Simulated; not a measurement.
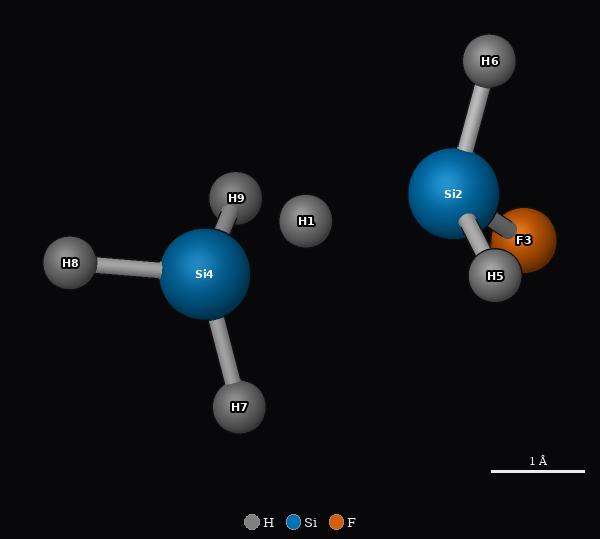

Figure 1. The starting structure (ball-and-stick view, seen at a tilt; atoms are numbered from 1 in the order of the input). Bond lengths as drawn: F–Si 1.65 Å and H–Si 1.50 to 1.51 Å.

## Si2H6F: molecular dynamics (part 1 of 3)

- system: Si2H6F, multiplicity 2
- method: UKS PBE/def2-SVP

It belongs to a series of runs on one base structure; here: dynamics from the highest image of the converged band. Figures and captions count atoms from 1; the log counts them from 0 in places.

### The input
```yaml
crystal:
  periodic: [false, false, false]
  atoms:
    - { symbol: H, position_ang: [0.263599, -0.2409, 0.449714] }
    - { symbol: Si, position_ang: [0.142923, -1.583812, -0.638144] }
    - { symbol: F, position_ang: [-0.583159, -0.732654, -1.847818] }
    - { symbol: Si, position_ang: [-0.036795, 1.501414, 0.812756] }
    - { symbol: H, position_ang: [-0.801317, -2.679217, -0.212228] }
    - { symbol: H, position_ang: [1.433464, -2.147088, -1.17745] }
    - { symbol: H, position_ang: [-1.52901, 1.669623, 0.735088] }
    - { symbol: H, position_ang: [0.476198, 1.930998, 2.161679] }
    - { symbol: H, position_ang: [0.633799, 2.281737, -0.283497] }
magnetization:
  spin_polarized: true
  initial_magnetization: 1
basis:
  gaussian: { orbitals: def2-SVP }
hamiltonian:
  xc: pbe
md:
  timestep: 0.5
  n_steps: 200
  ensemble: nve
  temperature: 100.0
  initial_velocities: maxwell_boltzmann
  seed: 8472
```

Machine: 2 threads of Intel Xeon (Granite Rapids), 16 GiB of memory available, shared host.

Launch command:
```bash
dft run input.yaml --threads 2 --pin off --max-ram 3072MiB --backend cpu --events-out ev --progress --plain --runs-dir out
```

### Output
```
Engine: dft, x86_64-unknown-linux-gnu
Functional definition: PBE
  parameter kappa = 0.804
  parameter beta = 0.06672455060314922
  exchange = pbe_x(kappa = kappa, mu = beta*pi^2/3)
  correlation = pbe_c(beta = beta)
888 factors; their error is unknown
mean field evaluation 1: about -18548.5413 eV, gradient 2.2e1 eV
mean field evaluation 2: about -18543.6286 eV, gradient 4.7e1 eV
mean field evaluation 4: about -18550.4943 eV, gradient 7.9e-1 eV
mean field evaluation 8: about -18550.4231 eV, gradient 3.8e-2 eV
mean field evaluation 16: about -18550.4231 eV, gradient 1.9e-5 eV
mean field -18550.42310048 eV, -681.7154750141 hartree, gradient 1.9e-5 eV, S^2 0.753246; 0 other end points of the search recorded, 0 dependent functions left out
the calculation of the forces begins
reference -18550.42313670 eV, -681.7154763454 hartree; 22, 21 occupied and 58, 59 virtual orbitals, 888 factors
md step     0: t =     0.00 fs  T =   100.0 K  F+E_penalty+E_count = -18550.42310048 eV  E_kin = 0.090482 eV  conserved = -18550.33261848 eV  (28 SCF iters)
these checks for a lower state are left out or cut short: starts, cluster_reference, orbital_swaps, neighbouring_geometries, increment
888 factors; their error is unknown
mean field -18550.42182318 eV, -681.7154280745 hartree, gradient 8.7e-6 eV, S^2 0.753261; 0 other end points of the search recorded, 0 dependent functions left out
the calculation of the forces begins
reference -18550.42185940 eV, -681.7154294053 hartree; 22, 21 occupied and 58, 59 virtual orbitals, 888 factors
md step     1: t =     0.50 fs  T =    98.6 K  F+E_penalty+E_count = -18550.42182318 eV  E_kin = 0.089210 eV  conserved = -18550.33261307 eV  (25 SCF iters)
[... from here on the SCF iterations and repeated set-up lines of each step are left out, up to the last step ...]
md step     2: t =     1.00 fs  T =    95.4 K  F+E_penalty+E_count = -18550.41888559 eV  E_kin = 0.086291 eV  conserved = -18550.33259422 eV  (26 SCF iters)
md step     3: t =     1.50 fs  T =    90.7 K  F+E_penalty+E_count = -18550.41459432 eV  E_kin = 0.082030 eV  conserved = -18550.33256418 eV  (24 SCF iters)
md step     4: t =     2.00 fs  T =    85.0 K  F+E_penalty+E_count = -18550.40943196 eV  E_kin = 0.076905 eV  conserved = -18550.33252714 eV  (25 SCF iters)
md step     5: t =     2.50 fs  T =    79.0 K  F+E_penalty+E_count = -18550.40398608 eV  E_kin = 0.071496 eV  conserved = -18550.33248958 eV  (25 SCF iters)
md step     6: t =     3.00 fs  T =    73.4 K  F+E_penalty+E_count = -18550.39884956 eV  E_kin = 0.066391 eV  conserved = -18550.33245811 eV  (25 SCF iters)
md step     7: t =     3.50 fs  T =    68.6 K  F+E_penalty+E_count = -18550.39451615 eV  E_kin = 0.062078 eV  conserved = -18550.33243864 eV  (26 SCF iters)
md step     8: t =     4.00 fs  T =    65.0 K  F+E_penalty+E_count = -18550.39129244 eV  E_kin = 0.058858 eV  conserved = -18550.33243404 eV  (25 SCF iters)
md step     9: t =     4.50 fs  T =    62.8 K  F+E_penalty+E_count = -18550.38925167 eV  E_kin = 0.056808 eV  conserved = -18550.33244394 eV  (24 SCF iters)
md step    10: t =     5.00 fs  T =    61.6 K  F+E_penalty+E_count = -18550.38823914 eV  E_kin = 0.055774 eV  conserved = -18550.33246483 eV  (26 SCF iters)
md step    11: t =     5.50 fs  T =    61.3 K  F+E_penalty+E_count = -18550.38792710 eV  E_kin = 0.055436 eV  conserved = -18550.33249085 eV  (26 SCF iters)
md step    12: t =     6.00 fs  T =    61.2 K  F+E_penalty+E_count = -18550.38790372 eV  E_kin = 0.055388 eV  conserved = -18550.33251561 eV  (26 SCF iters)
md step    13: t =     6.50 fs  T =    61.0 K  F+E_penalty+E_count = -18550.38777219 eV  E_kin = 0.055238 eV  conserved = -18550.33253388 eV  (26 SCF iters)
md step    14: t =     7.00 fs  T =    60.4 K  F+E_penalty+E_count = -18550.38723581 eV  E_kin = 0.054694 eV  conserved = -18550.33254207 eV  (26 SCF iters)
md step    15: t =     7.50 fs  T =    59.3 K  F+E_penalty+E_count = -18550.38615467 eV  E_kin = 0.053616 eV  conserved = -18550.33253902 eV  (26 SCF iters)
md step    16: t =     8.00 fs  T =    57.5 K  F+E_penalty+E_count = -18550.38456586 eV  E_kin = 0.052040 eV  conserved = -18550.33252619 eV  (26 SCF iters)
md step    17: t =     8.50 fs  T =    55.4 K  F+E_penalty+E_count = -18550.38266768 eV  E_kin = 0.050163 eV  conserved = -18550.33250510 eV  (26 SCF iters)
md step    18: t =     9.00 fs  T =    53.4 K  F+E_penalty+E_count = -18550.38078337 eV  E_kin = 0.048303 eV  conserved = -18550.33248011 eV  (26 SCF iters)
md step    19: t =     9.50 fs  T =    51.8 K  F+E_penalty+E_count = -18550.37930330 eV  E_kin = 0.046848 eV  conserved = -18550.33245481 eV  (26 SCF iters)
md step    20: t =    10.00 fs  T =    51.1 K  F+E_penalty+E_count = -18550.37862644 eV  E_kin = 0.046194 eV  conserved = -18550.33243273 eV  (25 SCF iters)
md step    21: t =    10.50 fs  T =    51.6 K  F+E_penalty+E_count = -18550.37910325 eV  E_kin = 0.046687 eV  conserved = -18550.33241657 eV  (30 SCF iters)
md step    22: t =    11.00 fs  T =    53.7 K  F+E_penalty+E_count = -18550.38098892 eV  E_kin = 0.048580 eV  conserved = -18550.33240898 eV  (25 SCF iters)
md step    23: t =    11.50 fs  T =    57.5 K  F+E_penalty+E_count = -18550.38440670 eV  E_kin = 0.051996 eV  conserved = -18550.33241098 eV  (25 SCF iters)
md step    24: t =    12.00 fs  T =    62.9 K  F+E_penalty+E_count = -18550.38932831 eV  E_kin = 0.056905 eV  conserved = -18550.33242283 eV  (25 SCF iters)
md step    25: t =    12.50 fs  T =    69.8 K  F+E_penalty+E_count = -18550.39556931 eV  E_kin = 0.063125 eV  conserved = -18550.33244385 eV  (25 SCF iters)
md step    26: t =    13.00 fs  T =    77.7 K  F+E_penalty+E_count = -18550.40280103 eV  E_kin = 0.070329 eV  conserved = -18550.33247233 eV  (25 SCF iters)
md step    27: t =    13.50 fs  T =    86.3 K  F+E_penalty+E_count = -18550.41057885 eV  E_kin = 0.078073 eV  conserved = -18550.33250548 eV  (25 SCF iters)
md step    28: t =    14.00 fs  T =    94.9 K  F+E_penalty+E_count = -18550.41838655 eV  E_kin = 0.085847 eV  conserved = -18550.33253993 eV  (25 SCF iters)
md step    29: t =    14.50 fs  T =   102.9 K  F+E_penalty+E_count = -18550.42569227 eV  E_kin = 0.093121 eV  conserved = -18550.33257147 eV  (24 SCF iters)
md step    30: t =    15.00 fs  T =   109.9 K  F+E_penalty+E_count = -18550.43201350 eV  E_kin = 0.099417 eV  conserved = -18550.33259621 eV  (25 SCF iters)
md step    31: t =    15.50 fs  T =   115.3 K  F+E_penalty+E_count = -18550.43698024 eV  E_kin = 0.104370 eV  conserved = -18550.33261004 eV  (31 SCF iters)
md step    32: t =    16.00 fs  T =   119.1 K  F+E_penalty+E_count = -18550.44039136 eV  E_kin = 0.107780 eV  conserved = -18550.33261127 eV  (30 SCF iters)
md step    33: t =    16.50 fs  T =   121.2 K  F+E_penalty+E_count = -18550.44224620 eV  E_kin = 0.109646 eV  conserved = -18550.33260011 eV  (31 SCF iters)
md step    34: t =    17.00 fs  T =   121.8 K  F+E_penalty+E_count = -18550.44274593 eV  E_kin = 0.110167 eV  conserved = -18550.33257926 eV  (30 SCF iters)
md step    35: t =    17.50 fs  T =   121.2 K  F+E_penalty+E_count = -18550.44225490 eV  E_kin = 0.109704 eV  conserved = -18550.33255111 eV  (24 SCF iters)
md step    36: t =    18.00 fs  T =   120.1 K  F+E_penalty+E_count = -18550.44123563 eV  E_kin = 0.108713 eV  conserved = -18550.33252267 eV  (25 SCF iters)
md step    37: t =    18.50 fs  T =   119.0 K  F+E_penalty+E_count = -18550.44015132 eV  E_kin = 0.107651 eV  conserved = -18550.33249992 eV  (24 SCF iters)
md step    38: t =    19.00 fs  T =   118.1 K  F+E_penalty+E_count = -18550.43937227 eV  E_kin = 0.106884 eV  conserved = -18550.33248794 eV  (25 SCF iters)
md step    39: t =    19.50 fs  T =   117.8 K  F+E_penalty+E_count = -18550.43910054 eV  E_kin = 0.106612 eV  conserved = -18550.33248848 eV  (25 SCF iters)
md step    40: t =    20.00 fs  T =   118.1 K  F+E_penalty+E_count = -18550.43933730 eV  E_kin = 0.106836 eV  conserved = -18550.33250086 eV  (25 SCF iters)
md step    41: t =    20.50 fs  T =   118.7 K  F+E_penalty+E_count = -18550.43989555 eV  E_kin = 0.107374 eV  conserved = -18550.33252133 eV  (24 SCF iters)
md step    42: t =    21.00 fs  T =   119.3 K  F+E_penalty+E_count = -18550.44045666 eV  E_kin = 0.107912 eV  conserved = -18550.33254474 eV  (24 SCF iters)
md step    43: t =    21.50 fs  T =   119.5 K  F+E_penalty+E_count = -18550.44065090 eV  E_kin = 0.108086 eV  conserved = -18550.33256516 eV  (24 SCF iters)
md step    44: t =    22.00 fs  T =   118.9 K  F+E_penalty+E_count = -18550.44014429 eV  E_kin = 0.107566 eV  conserved = -18550.33257876 eV  (24 SCF iters)
md step    45: t =    22.50 fs  T =   117.3 K  F+E_penalty+E_count = -18550.43870740 eV  E_kin = 0.106124 eV  conserved = -18550.33258338 eV  (28 SCF iters)
md step    46: t =    23.00 fs  T =   114.6 K  F+E_penalty+E_count = -18550.43625761 eV  E_kin = 0.103679 eV  conserved = -18550.33257839 eV  (25 SCF iters)
md step    47: t =    23.50 fs  T =   110.9 K  F+E_penalty+E_count = -18550.43287143 eV  E_kin = 0.100307 eV  conserved = -18550.33256431 eV  (26 SCF iters)
md step    48: t =    24.00 fs  T =   106.4 K  F+E_penalty+E_count = -18550.42877074 eV  E_kin = 0.096228 eV  conserved = -18550.33254294 eV  (26 SCF iters)
md step    49: t =    24.50 fs  T =   101.4 K  F+E_penalty+E_count = -18550.42428984 eV  E_kin = 0.091772 eV  conserved = -18550.33251755 eV  (24 SCF iters)
md step    50: t =    25.00 fs  T =    96.5 K  F+E_penalty+E_count = -18550.41982986 eV  E_kin = 0.087339 eV  conserved = -18550.33249113 eV  (24 SCF iters)
md step    51: t =    25.50 fs  T =    92.1 K  F+E_penalty+E_count = -18550.41581128 eV  E_kin = 0.083345 eV  conserved = -18550.33246655 eV  (25 SCF iters)
md step    52: t =    26.00 fs  T =    88.6 K  F+E_penalty+E_count = -18550.41262752 eV  E_kin = 0.080181 eV  conserved = -18550.33244605 eV  (24 SCF iters)
md step    53: t =    26.50 fs  T =    86.4 K  F+E_penalty+E_count = -18550.41060522 eV  E_kin = 0.078173 eV  conserved = -18550.33243209 eV  (25 SCF iters)
md step    54: t =    27.00 fs  T =    85.7 K  F+E_penalty+E_count = -18550.40997026 eV  E_kin = 0.077544 eV  conserved = -18550.33242581 eV  (24 SCF iters)
md step    55: t =    27.50 fs  T =    86.6 K  F+E_penalty+E_count = -18550.41082676 eV  E_kin = 0.078398 eV  conserved = -18550.33242832 eV  (25 SCF iters)
md step    56: t =    28.00 fs  T =    89.2 K  F+E_penalty+E_count = -18550.41314461 eV  E_kin = 0.080706 eV  conserved = -18550.33243848 eV  (24 SCF iters)
md step    57: t =    28.50 fs  T =    93.2 K  F+E_penalty+E_count = -18550.41676585 eV  E_kin = 0.084310 eV  conserved = -18550.33245597 eV  (25 SCF iters)
md step    58: t =    29.00 fs  T =    98.3 K  F+E_penalty+E_count = -18550.42141933 eV  E_kin = 0.088941 eV  conserved = -18550.33247809 eV  (25 SCF iters)
md step    59: t =    29.50 fs  T =   104.2 K  F+E_penalty+E_count = -18550.42675578 eV  E_kin = 0.094253 eV  conserved = -18550.33250267 eV  (24 SCF iters)
md step    60: t =    30.00 fs  T =   110.4 K  F+E_penalty+E_count = -18550.43239055 eV  E_kin = 0.099864 eV  conserved = -18550.33252617 eV  (25 SCF iters)
md step    61: t =    30.50 fs  T =   116.5 K  F+E_penalty+E_count = -18550.43795773 eV  E_kin = 0.105413 eV  conserved = -18550.33254511 eV  (24 SCF iters)
md step    62: t =    31.00 fs  T =   122.2 K  F+E_penalty+E_count = -18550.44316383 eV  E_kin = 0.110608 eV  conserved = -18550.33255605 eV  (23 SCF iters)
md step    63: t =    31.50 fs  T =   127.4 K  F+E_penalty+E_count = -18550.44783591 eV  E_kin = 0.115278 eV  conserved = -18550.33255805 eV  (24 SCF iters)
md step    64: t =    32.00 fs  T =   132.0 K  F+E_penalty+E_count = -18550.45194656 eV  E_kin = 0.119396 eV  conserved = -18550.33255055 eV  (25 SCF iters)
md step    65: t =    32.50 fs  T =   136.0 K  F+E_penalty+E_count = -18550.45561497 eV  E_kin = 0.123080 eV  conserved = -18550.33253467 eV  (24 SCF iters)
md step    66: t =    33.00 fs  T =   139.9 K  F+E_penalty+E_count = -18550.45907847 eV  E_kin = 0.126562 eV  conserved = -18550.33251616 eV  (25 SCF iters)
md step    67: t =    33.50 fs  T =   143.8 K  F+E_penalty+E_count = -18550.46262632 eV  E_kin = 0.130127 eV  conserved = -18550.33249929 eV  (24 SCF iters)
md step    68: t =    34.00 fs  T =   148.1 K  F+E_penalty+E_count = -18550.46652458 eV  E_kin = 0.134036 eV  conserved = -18550.33248821 eV  (28 SCF iters)
md step    69: t =    34.50 fs  T =   153.0 K  F+E_penalty+E_count = -18550.47094099 eV  E_kin = 0.138454 eV  conserved = -18550.33248698 eV  (25 SCF iters)
md step    70: t =    35.00 fs  T =   158.5 K  F+E_penalty+E_count = -18550.47588850 eV  E_kin = 0.143392 eV  conserved = -18550.33249678 eV  (24 SCF iters)
md step    71: t =    35.50 fs  T =   164.3 K  F+E_penalty+E_count = -18550.48120767 eV  E_kin = 0.148692 eV  conserved = -18550.33251553 eV  (24 SCF iters)
md step    72: t =    36.00 fs  T =   170.3 K  F+E_penalty+E_count = -18550.48659304 eV  E_kin = 0.154053 eV  conserved = -18550.33254035 eV  (24 SCF iters)
md step    73: t =    36.50 fs  T =   175.8 K  F+E_penalty+E_count = -18550.49164958 eV  E_kin = 0.159084 eV  conserved = -18550.33256582 eV  (25 SCF iters)
md step    74: t =    37.00 fs  T =   180.6 K  F+E_penalty+E_count = -18550.49597159 eV  E_kin = 0.163384 eV  conserved = -18550.33258712 eV  (24 SCF iters)
md step    75: t =    37.50 fs  T =   184.1 K  F+E_penalty+E_count = -18550.49921724 eV  E_kin = 0.166617 eV  conserved = -18550.33260019 eV  (24 SCF iters)
md step    76: t =    38.00 fs  T =   186.3 K  F+E_penalty+E_count = -18550.50116738 eV  E_kin = 0.168563 eV  conserved = -18550.33260418 eV  (25 SCF iters)
md step    77: t =    38.50 fs  T =   186.9 K  F+E_penalty+E_count = -18550.50175280 eV  E_kin = 0.169154 eV  conserved = -18550.33259903 eV  (24 SCF iters)
md step    78: t =    39.00 fs  T =   186.2 K  F+E_penalty+E_count = -18550.50105615 eV  E_kin = 0.168471 eV  conserved = -18550.33258527 eV  (25 SCF iters)
md step    79: t =    39.50 fs  T =   184.3 K  F+E_penalty+E_count = -18550.49929322 eV  E_kin = 0.166728 eV  conserved = -18550.33256558 eV  (24 SCF iters)
md step    80: t =    40.00 fs  T =   181.5 K  F+E_penalty+E_count = -18550.49677675 eV  E_kin = 0.164234 eV  conserved = -18550.33254301 eV  (24 SCF iters)
md step    81: t =    40.50 fs  T =   178.3 K  F+E_penalty+E_count = -18550.49387404 eV  E_kin = 0.161355 eV  conserved = -18550.33251924 eV  (24 SCF iters)
md step    82: t =    41.00 fs  T =   175.1 K  F+E_penalty+E_count = -18550.49096832 eV  E_kin = 0.158472 eV  conserved = -18550.33249670 eV  (25 SCF iters)
md step    83: t =    41.50 fs  T =   172.3 K  F+E_penalty+E_count = -18550.48842047 eV  E_kin = 0.155943 eV  conserved = -18550.33247781 eV  (25 SCF iters)
md step    84: t =    42.00 fs  T =   170.3 K  F+E_penalty+E_count = -18550.48653632 eV  E_kin = 0.154072 eV  conserved = -18550.33246438 eV  (24 SCF iters)
md step    85: t =    42.50 fs  T =   169.2 K  F+E_penalty+E_count = -18550.48554036 eV  E_kin = 0.153083 eV  conserved = -18550.33245710 eV  (25 SCF iters)
md step    86: t =    43.00 fs  T =   169.2 K  F+E_penalty+E_count = -18550.48555780 eV  E_kin = 0.153102 eV  conserved = -18550.33245613 eV  (25 SCF iters)
md step    87: t =    43.50 fs  T =   170.4 K  F+E_penalty+E_count = -18550.48660561 eV  E_kin = 0.154144 eV  conserved = -18550.33246193 eV  (24 SCF iters)
md step    88: t =    44.00 fs  T =   172.5 K  F+E_penalty+E_count = -18550.48859188 eV  E_kin = 0.156118 eV  conserved = -18550.33247399 eV  (25 SCF iters)
md step    89: t =    44.50 fs  T =   175.5 K  F+E_penalty+E_count = -18550.49132809 eV  E_kin = 0.158838 eV  conserved = -18550.33249029 eV  (25 SCF iters)
md step    90: t =    45.00 fs  T =   179.1 K  F+E_penalty+E_count = -18550.49455620 eV  E_kin = 0.162047 eV  conserved = -18550.33250873 eV  (24 SCF iters)
md step    91: t =    45.50 fs  T =   182.9 K  F+E_penalty+E_count = -18550.49798565 eV  E_kin = 0.165459 eV  conserved = -18550.33252633 eV  (27 SCF iters)
md step    92: t =    46.00 fs  T =   186.6 K  F+E_penalty+E_count = -18550.50134066 eV  E_kin = 0.168801 eV  conserved = -18550.33253995 eV  (25 SCF iters)
md step    93: t =    46.50 fs  T =   189.9 K  F+E_penalty+E_count = -18550.50440945 eV  E_kin = 0.171863 eV  conserved = -18550.33254628 eV  (24 SCF iters)
md step    94: t =    47.00 fs  T =   192.9 K  F+E_penalty+E_count = -18550.50709082 eV  E_kin = 0.174546 eV  conserved = -18550.33254518 eV  (24 SCF iters)
md step    95: t =    47.50 fs  T =   195.5 K  F+E_penalty+E_count = -18550.50941593 eV  E_kin = 0.176881 eV  conserved = -18550.33253446 eV  (24 SCF iters)
md step    96: t =    48.00 fs  T =   197.9 K  F+E_penalty+E_count = -18550.51155592 eV  E_kin = 0.179040 eV  conserved = -18550.33251624 eV  (24 SCF iters)
md step    97: t =    48.50 fs  T =   200.4 K  F+E_penalty+E_count = -18550.51379061 eV  E_kin = 0.181296 eV  conserved = -18550.33249469 eV  (24 SCF iters)
md step    98: t =    49.00 fs  T =   203.3 K  F+E_penalty+E_count = -18550.51644982 eV  E_kin = 0.183975 eV  conserved = -18550.33247523 eV  (24 SCF iters)
md step    99: t =    49.50 fs  T =   207.1 K  F+E_penalty+E_count = -18550.51983531 eV  E_kin = 0.187373 eV  conserved = -18550.33246247 eV  (24 SCF iters)
md step   100: t =    50.00 fs  T =   211.8 K  F+E_penalty+E_count = -18550.52414359 eV  E_kin = 0.191684 eV  conserved = -18550.33245972 eV  (24 SCF iters)
md step   101: t =    50.50 fs  T =   217.7 K  F+E_penalty+E_count = -18550.52940891 eV  E_kin = 0.196940 eV  conserved = -18550.33246940 eV  (24 SCF iters)
md step   102: t =    51.00 fs  T =   224.3 K  F+E_penalty+E_count = -18550.53547815 eV  E_kin = 0.202988 eV  conserved = -18550.33249029 eV  (24 SCF iters)
md step   103: t =    51.50 fs  T =   231.6 K  F+E_penalty+E_count = -18550.54202997 eV  E_kin = 0.209512 eV  conserved = -18550.33251779 eV  (25 SCF iters)
md step   104: t =    52.00 fs  T =   238.8 K  F+E_penalty+E_count = -18550.54863297 eV  E_kin = 0.216086 eV  conserved = -18550.33254745 eV  (25 SCF iters)
```

Timing: the PBE/def2-SVP dynamics run behind this (9 atoms in its input) needed 2.7 min of wall time on 2 threads of Intel Xeon 6975P-C (Granite Rapids). The machine was shared, so the time is rough. The program was a development build.
